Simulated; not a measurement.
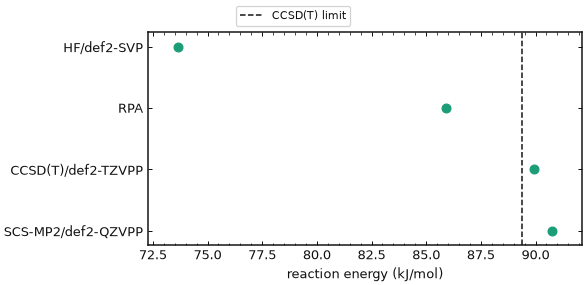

Electronic reaction energy of SiH₃SeO₂F (O[Si](O)(F)[SeH]) + H₂ ([H][H]) → SiH₃SeOF (O[SiH](F)[SeH]) + H₂O (O) (SMILES in brackets) at several levels (functionals in def2-TZVPP unless a basis is named), isolated molecules at PBE0-D4 triple-zeta geometries, minima by their frequencies, no zero-point or thermal terms. The line is frozen-core CCSD(T) at the basis limit (MP2 extrapolated from triple and quadruple zeta, plus CCSD(T) less MP2 in a smaller set). RPA holds a correlation term that converges slowly with the basis, so part of the distance to the limit is basis error. The distance of HF/def2-SVP, CCSD(T)/def2-TZVPP and SCS-MP2/def2-QZVPP to the limit includes basis error.

Q: What range do the values span, the line included?

A: From 73.6 kJ/mol (HF/def2-SVP) to 90.8 kJ/mol (SCS-MP2/def2-QZVPP).

Q: Give the values.

A:
```
             level  kJ/mol  less CCSD(T) limit
       HF/def2-SVP    73.6               −15.8
               RPA    85.9                −3.5
CCSD(T)/def2-TZVPP    90.0                 0.6
SCS-MP2/def2-QZVPP    90.8                 1.4
     CCSD(T) limit    89.4                 0.0
```

Known limits of this run: no scalar relativity up to krypton; outer-core shells are correlated without core-valence functions, which makes the correlated values less sure.
